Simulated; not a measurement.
**Single-point calculation of PtSe₂**

PtSe₂ (I4₁/amd, 6 atoms in the cell), computed with DFT, PBE, plane waves, PAW, no spin polarisation.

The structure was built on a prototype by a generator. The geometry comes from this level: r2SCAN. Figures and captions count atoms from 1; the log counts them from 0 in places.

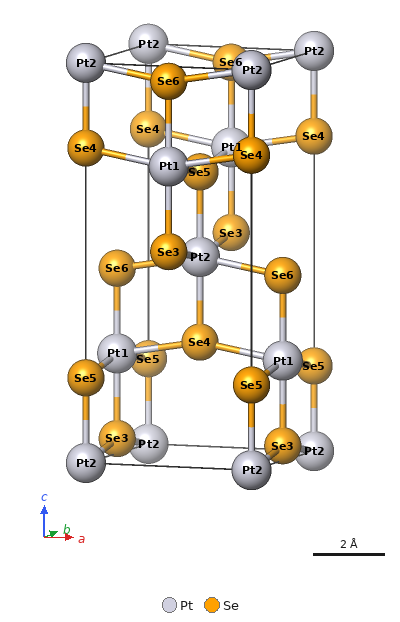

*The input geometry (ball-and-stick view of the cell 2 times as large as that of the calculation, set on its symmetry axes, seen slightly off an axis; atoms are numbered from 1 in the order of the input). An atom can appear more than once, as a periodic image.*

Near neighbours in the periodic cell (some may lie outside the picture): Pt has 6 Se at 2.45 to 2.56 Å; Se has 3 Pt at 2.45 to 2.56 Å.

### The input
```yaml
crystal:
  lattice:
    - [-2.527689629, 2.527689629, 5.7517994596]
    - [2.527689629, -2.527689629, 5.7517994596]
    - [2.527689629, 2.527689629, -5.7517994596]
  atoms:
    - { symbol: Pt, position: [0.75, 0.25, 0.5] }
    - { symbol: Pt, position: [0.0, 0.0, 0.0] }
    - { symbol: Se, position: [0.5372122691, 0.0372122691, 0.5] }
    - { symbol: Se, position: [0.7872122691, 0.7872122691, 0.0] }
    - { symbol: Se, position: [0.2127877309, 0.2127877309, 0.0] }
    - { symbol: Se, position: [0.9627877309, 0.4627877309, 0.5] }
kpoints:
  mp_grid: { grid: [8, 8, 8] }
  band_path:
    path:
      - [[0.0, 0.0, 0.0], [4.751325670912e-17, -4.751325670912e-17, 0.5], [0.25, 0.25, 0.25], [2.752751712245e-17, 0.5, -2.752751712245e-17], [0.0, 0.0, 0.0], [0.5, 0.5, -0.5], [0.298281419538, 0.701718580462, -0.298281419538]]
      - [[-0.298281419538, 0.298281419538, 0.298281419538], [0.0, 0.0, 0.0]]
      - [[4.751325670912e-17, -4.751325670912e-17, 0.5], [-0.09656283907604, 0.09656283907604, 0.5]]
      - [[0.5, 0.5, -0.09656283907604], [0.5, 0.5, -0.5]]
    npoints: 10
hamiltonian:
  xc: pbe
scf:
  occupations: { method: fermi_dirac, width: 0.02 }
  n_extra_bands: 5
output:
  forces: true
  stress: true
  eigenvalues: true
  write_density: true
  write_potential: true
  elf: true
  volumetric_format: npy
```

Run on 2 threads of AMD EPYC (Zen 3), 1656 GiB of memory available, shared host.

Launch command:
```bash
dft run input.yaml --threads 2 --pin off --max-ram 29491MiB --backend cpu --events-out ev --progress --plain --runs-dir out
```

### Output
```
scf.n_extra_bands = 5 over 50 filled bands (N_el = 100.0): the run solves 55 bands
Engine: dft, x86_64-unknown-linux-gnu
Pseudopotentials: kind: paw
Pseudopotential: Pt, paw, valence charge 18, recommended cutoff 420 eV (normal), Pt.paw
Pseudopotential: Se, paw, valence charge 16, recommended cutoff 420 eV (normal), Se.paw
Functional definition: PBE
  parameter kappa = 0.804
  parameter beta = 0.06672455060314922
  exchange = pbe_x(kappa = kappa, mu = beta*pi^2/3)
  correlation = pbe_c(beta = beta)
Crystal: 6 atoms, lattice volume = 146.998 Å³
Basis set: ecut = 420 eV, 2911 PW (Γ), exchange–correlation on 96×96×96 points (8 copies of the dense FFT grid, shifted against one another)
Bands: 55, of which v1, the nominal top of the filled ones, is band 50 counted from 1 (49 counted from 0)
Symmetry: 16 space group operations
Space group: I41/amd (ITA 141), of the structure as read, at distance tolerance 5.3e-5 Å
k-points: 59 of 512
Non-local potential: Pt, projectors of the file, l = 0: 3, l = 1: 2, l = 2: 2, l = 3: 1
Non-local potential: Se, projectors of the file, l = 0: 2, l = 1: 2, l = 2: 3, l = 3: 1
PAW form: soft (Blöchl's): semilocal exchange-correlation on the pseudo side does not see the compensation charge
PAW one-centre angular grid: Pt, 590 points (default); XC on 64 Gauss nodes
PAW one-centre angular grid: Se, 590 points (default); XC on 64 Gauss nodes
Initial density: superposition of atomic densities (neutral atoms: chi_scale 0, normalization atom), corrected by the library's trained network
Initial wavefunctions: pseudopotential atomic-orbital guess
Functional: x = pbe(κ = 0.804, μ = 0.2195149727645171), c = pbe(β = 0.06672455060314922)
SCF iter   1: F=—  HF=-46922.467606 eV  |F-HF|=—  |Δ(HF+E_count)|=         —  Δρ=5.60e-3  dr2=4.39e-2  ethr=1.77e-3  ⟨swp⟩=6.2  Hψ=11516  notcnv=0
preconditioner: auto → LDOS  [metal: Δε(μ)=0.013 eV  Ē_g=7.184 eV  σ=0.020 eV  W_gap=0.16  n_scr=36 (ndim 8)  ℏωp=20.3 eV  f_vac=0.166  D(μ)=6.53/eV (n_scr^D=68)  β→1.0]
SCF iter   2: F=—  HF=-46922.463065 eV  |F-HF|=—  |Δ(HF+E_count)|=   4.54e-3  Δρ=2.17e-3  dr2=9.34e-3  ethr=4.39e-5  ⟨swp⟩=2.0  Hψ=5525  notcnv=0  defer=22
SCF iter   3: F=—  HF=-46922.461751 eV  |F-HF|=—  |Δ(HF+E_count)|=   1.31e-3  Δρ=8.15e-4  dr2=8.34e-4  ethr=9.34e-6  ⟨swp⟩=2.0  Hψ=4731  notcnv=0  defer=22
SCF iter   4: F=—  HF=-46922.461490 eV  |F-HF|=—  |Δ(HF+E_count)|=   2.62e-4  Δρ=2.79e-4  dr2=1.91e-4  ethr=8.34e-7  ⟨swp⟩=2.6  Hψ=5866  notcnv=0  defer=22
SCF iter   5: F=—  HF=-46922.461455 eV  |F-HF|=—  |Δ(HF+E_count)|=   3.47e-5  Δρ=3.78e-5  dr2=9.24e-7  ethr=1.91e-7  ⟨swp⟩=2.7  Hψ=5767  notcnv=0  defer=22
SCF iter   6: F=—  HF=-46922.461287 eV  |F-HF|=—  |Δ(HF+E_count)|=   1.68e-4  Δρ=1.20e-5  dr2=1.99e-7  ethr=1.00e-10  ⟨swp⟩=11.3  Hψ=30497  notcnv=0
SCF iter   7: F=-46922.461287 eV  HF=-46922.461287 eV  |F-HF|=1.22e-8  |Δ(HF+E_count)|=   6.61e-8  Δρ=3.92e-6  dr2=2.12e-8  ethr=1.00e-10  ⟨swp⟩=8.6  Hψ=23103  notcnv=0
SCF 1 converged in 7 iterations: F = -46922.461287 eV  dr2 = 2.12e-8
  greatest PAW one-centre occupation: 1.000 electrons in one spin orbital (limit 2), on the Pt atom at site 1 (counted from 0), in its partial waves of l = 0
```

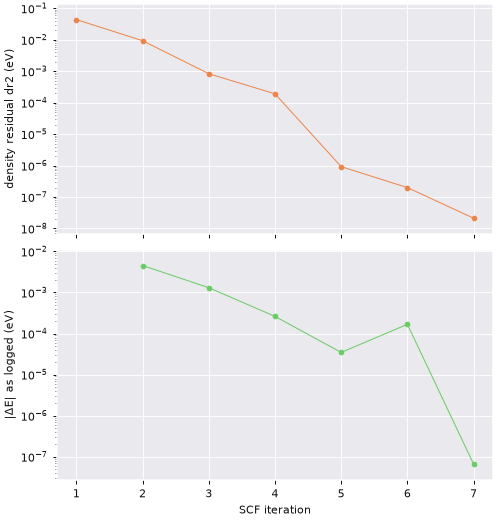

*Convergence of the self-consistent field: density residual dr2 and size of the energy change against the SCF iteration.*

The residual falls at every step.

```
NSCF: frozen V_eff on 94 k-points
SCF converged after 7 iterations
Free energy (F): -46922.461287 eV
Harris-Foulkes:  -46922.461287 eV  (|F-HF|=1.22e-8)
Internal energy: -46922.452302 eV  (E = F + TS)
E sigma→0 (E₀):  -46922.456794 eV
Entropy (-TS):   -0.008985 eV (-1.498 meV/atom)
Fermi energy:    9.349625 eV
--- Per-component energies (eV) ---
  E_band       = -2228.025850
  E_kinetic    = 1746.182517
  E_local      = -15854.117570  (includes V_loc(G=0)·N_el)
  E_nonlocal   = -1978.333000
  E_hartree    = 7281.208303
  E_xc         = -938.099549
  E_vxc        = -995.307204  (∫ρ·V_xc dr)
  E_paw        = -26557.125689  (= ΣΔE_a)
  E_vpaw       = 291.140595  (= ΣTr[D̂ρ^β])
  E_aug_tail   = -0.001982  (compensation charges beyond the density's cutoff)
  E_ewald      = -10622.165332
  E_smearing   = -0.008985  (= −TS)
  E_closure    = 0.000000  (closes the sum)
  Σ components = -46922.461287   (vs F -46922.461287, Δ=0.00e0)
--- Forces (eV/Å), atoms counted from 1 ---
  atom   1  Pt    -0.00000000    -0.00000000    -0.00000000
  atom   2  Pt     0.00000000     0.00000000     0.00000000
  atom   3  Se    -0.00000000    -0.00000000    -0.02959924
  atom   4  Se     0.00000000    -0.00000000    -0.02959924
  atom   5  Se     0.00000000     0.00000000     0.02959924
  atom   6  Se    -0.00000000    -0.00000000     0.02959924
  max |Σ_I F_I| component: 2.08e-17 eV/Å
--- Stress (GPa, compression-positive) ---
        1.982285       0.000000       0.000000
        0.000000       1.982285       0.000000
        0.000000      -0.000000       2.946107
  P = ⅓ Tr σ = 2.3036 GPa (23.036 kbar)
--- Band table (eV; the first three rows and the last of 59) ---
  k-point 0: bands = ["-89.3599", "-89.3598", "-43.7146", "-43.7097", "-43.5359", "-43.5359", "-43.5343", "-43.5343", "-38.5373", "-38.5369", "-38.5361", "-38.5345", "-38.5175", "-38.5175", "-38.5133", "-38.5133", "-38.4454", "-38.4446", "-38.4441", "-38.4435", "-38.3554", "-38.3554", "-38.3550", "-38.3550", "-38.3501", "-38.3492", "-38.3482", "-38.3474", "-4.9941", "-3.5814", "-3.4298", "-2.9857", "3.7641", "3.8827", "3.8827", "4.2750", "4.8001", "5.5034", "5.5034", "6.0366", "6.4016", "6.7179", "6.8994", "6.8994", "7.5790", "7.5790", "7.6638", "8.2421", "8.5810", "8.5810", "9.4470", "9.4873", "9.6301", "9.6301", "13.4093"]
  k-point 1: bands = ["-89.3599", "-89.3598", "-43.7144", "-43.7099", "-43.5360", "-43.5360", "-43.5346", "-43.5346", "-38.5370", "-38.5366", "-38.5357", "-38.5343", "-38.5173", "-38.5173", "-38.5135", "-38.5135", "-38.4453", "-38.4446", "-38.4442", "-38.4436", "-38.3554", "-38.3554", "-38.3550", "-38.3550", "-38.3501", "-38.3492", "-38.3482", "-38.3475", "-4.8861", "-3.5707", "-3.3961", "-3.0214", "3.3311", "3.7682", "3.7945", "4.7158", "4.7853", "5.2313", "5.4301", "5.8395", "6.4044", "6.4971", "6.5193", "6.5343", "6.9462", "7.8718", "8.1728", "8.5951", "8.7337", "8.8182", "9.0555", "9.6144", "10.1307", "10.5883", "13.9670"]
  k-point 2: bands = ["-89.3599", "-89.3598", "-43.7139", "-43.7104", "-43.5363", "-43.5363", "-43.5352", "-43.5352", "-38.5362", "-38.5359", "-38.5350", "-38.5339", "-38.5169", "-38.5169", "-38.5140", "-38.5140", "-38.4450", "-38.4444", "-38.4443", "-38.4438", "-38.3553", "-38.3553", "-38.3550", "-38.3550", "-38.3499", "-38.3492", "-38.3481", "-38.3475", "-4.5824", "-3.5348", "-3.3476", "-3.1162", "2.7514", "3.6363", "3.7930", "4.5574", "4.8234", "4.8526", "4.9730", "5.3137", "5.6987", "6.1454", "6.4383", "6.4630", "6.6902", "8.2973", "8.6469", "8.6712", "8.7385", "9.1055", "10.0712", "10.1943", "11.3258", "11.5847", "14.4300"]
  k-point 58: bands = ["-89.3598", "-89.3598", "-43.7122", "-43.7122", "-43.5362", "-43.5362", "-43.5340", "-43.5340", "-38.5368", "-38.5368", "-38.5356", "-38.5356", "-38.5175", "-38.5175", "-38.5133", "-38.5133", "-38.4451", "-38.4451", "-38.4437", "-38.4437", "-38.3554", "-38.3554", "-38.3549", "-38.3549", "-38.3496", "-38.3496", "-38.3480", "-38.3480", "-4.3734", "-4.3734", "-3.2205", "-3.2205", "3.9493", "3.9493", "3.9605", "3.9605", "5.6414", "5.6414", "6.2152", "6.2152", "6.3060", "6.3060", "6.6383", "6.6383", "7.5906", "7.5906", "7.6621", "7.6621", "9.0070", "9.0070", "9.0849", "9.0849", "9.7675", "9.7675", "12.5762"]
```

### File rho_z.tsv
```
# z_ang	rho[e/angstrom^3]
# format = dft-planar-average/11
# lattice	-2.527689629	2.527689629	5.751799460
# lattice	2.527689629	-2.527689629	5.751799460
# lattice	2.527689629	2.527689629	-5.751799460
# sites	6
# site	78	0.000000000	2.527689629	2.875899730
# site	78	0.000000000	0.000000000	0.000000000
# site	34	0.000000000	2.527689629	0.428075019
# site	34	0.000000000	0.000000000	9.055774208
# site	34	0.000000000	0.000000000	2.447824711
# site	34	0.000000000	2.527689629	5.323724441
0.000000	1.343556e0
0.141086	1.301377e0
0.282172	1.186165e0
0.423258	1.026333e0
0.564343	8.545705e-1
0.705429	6.960204e-1
0.846515	5.634825e-1
0.987601	4.596471e-1
1.128687	3.821076e-1
1.269773	3.271443e-1
1.410859	2.911976e-1
1.551944	2.711680e-1
1.693030	2.647782e-1
1.834116	2.711680e-1
1.975202	2.911976e-1
2.116288	3.271443e-1
2.257374	3.821076e-1
2.398460	4.596471e-1
2.539545	5.634825e-1
2.680631	6.960204e-1
2.821717	8.545705e-1
2.962803	1.026333e0
3.103889	1.186165e0
3.244975	1.301377e0
3.386061	1.343556e0
3.527147	1.301377e0
3.668232	1.186165e0
3.809318	1.026333e0
3.950404	8.545705e-1
4.091490	6.960204e-1
4.232576	5.634825e-1
4.373662	4.596471e-1
4.514748	3.821076e-1
4.655833	3.271443e-1
4.796919	2.911976e-1
4.938005	2.711680e-1
5.079091	2.647782e-1
5.220177	2.711680e-1
5.361263	2.911976e-1
5.502349	3.271443e-1
5.643434	3.821076e-1
5.784520	4.596471e-1
5.925606	5.634825e-1
6.066692	6.960204e-1
6.207778	8.545705e-1
6.348864	1.026333e0
6.489950	1.186165e0
6.631035	1.301377e0
```

### File v_z.tsv
```
# z_ang	v_es[eV]	v_tot[eV]
# format = dft-planar-average/11
# xc	pbe
# density_cutoff_ev	1680
# datasets	Pt=:simpson_from_first_knot:soft	Se=:simpson_from_first_knot:soft
# lattice	-2.527689629	2.527689629	5.751799460
# lattice	2.527689629	-2.527689629	5.751799460
# lattice	2.527689629	2.527689629	-5.751799460
# sites	6
# site	78	0.000000000	2.527689629	2.875899730
# site	78	0.000000000	0.000000000	0.000000000
# site	34	0.000000000	2.527689629	0.428075019
# site	34	0.000000000	0.000000000	9.055774208
# site	34	0.000000000	0.000000000	2.447824711
# site	34	0.000000000	2.527689629	5.323724441
0.000000	5.192950e0	-4.973499e0
0.141086	5.232775e0	-4.916095e0
0.282172	5.351260e0	-4.746980e0
0.423258	5.545436e0	-4.474142e0
0.564343	5.810241e0	-4.108559e0
0.705429	6.139332e0	-3.663340e0
0.846515	6.526362e0	-3.153842e0
0.987601	6.965654e0	-2.596695e0
1.128687	7.448676e0	-2.010296e0
1.269773	7.954611e0	-1.421350e0
1.410859	8.429305e0	-8.861638e-1
1.551944	8.777749e0	-5.006465e-1
1.693030	8.906602e0	-3.592311e-1
1.834116	8.777749e0	-5.006465e-1
1.975202	8.429305e0	-8.861638e-1
2.116288	7.954611e0	-1.421350e0
2.257374	7.448676e0	-2.010296e0
2.398460	6.965654e0	-2.596695e0
2.539545	6.526362e0	-3.153842e0
2.680631	6.139332e0	-3.663340e0
2.821717	5.810241e0	-4.108559e0
2.962803	5.545436e0	-4.474142e0
3.103889	5.351260e0	-4.746980e0
3.244975	5.232775e0	-4.916095e0
3.386061	5.192950e0	-4.973499e0
3.527147	5.232775e0	-4.916095e0
3.668232	5.351260e0	-4.746980e0
3.809318	5.545436e0	-4.474142e0
3.950404	5.810241e0	-4.108559e0
4.091490	6.139332e0	-3.663340e0
4.232576	6.526362e0	-3.153842e0
4.373662	6.965654e0	-2.596695e0
4.514748	7.448676e0	-2.010296e0
4.655833	7.954611e0	-1.421350e0
4.796919	8.429305e0	-8.861638e-1
4.938005	8.777749e0	-5.006465e-1
5.079091	8.906602e0	-3.592311e-1
5.220177	8.777749e0	-5.006465e-1
5.361263	8.429305e0	-8.861638e-1
5.502349	7.954611e0	-1.421350e0
5.643434	7.448676e0	-2.010296e0
5.784520	6.965654e0	-2.596695e0
5.925606	6.526362e0	-3.153842e0
6.066692	6.139332e0	-3.663340e0
6.207778	5.810241e0	-4.108559e0
6.348864	5.545436e0	-4.474142e0
6.489950	5.351260e0	-4.746980e0
6.631035	5.232775e0	-4.916095e0
```

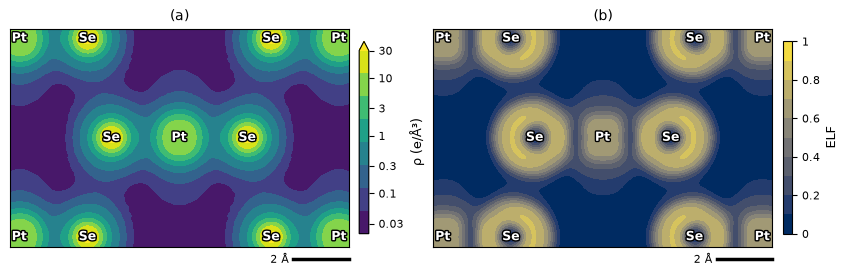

*(a) valence pseudo-density; (b) ELF on the (110) plane of the conventional cell.*

The section cuts through Pt and Se sites. Pt–Se (2.45 Å): ρ is about 0.65 e/Å³ halfway; the ELF is about 0.45 at the midpoint. Away from the nuclei the density in this plane falls to 0.01 e/Å³ at its lowest. The strong features right at Pt lie inside the PAW spheres (semicore, d or f shells) and say nothing about bonding. The fields are those of the smooth PAW valence density.

### Results in brief

- outcome: converged
- space group (tolerance 0.01 Å): I4₁/amd (141)
- electrons treated: 100
- free energy: −46922.4613 eV
- Fermi energy: 9.350 eV
- band gap: none (metallic)
- pressure: 2.30 GPa
- largest force (length of the vector): 0.030 eV/Å
- wall time: 19 s (CPU time 37 s)
- peak memory: 0.84 GiB

Spin–orbit coupling is left out, which matters for Pt.
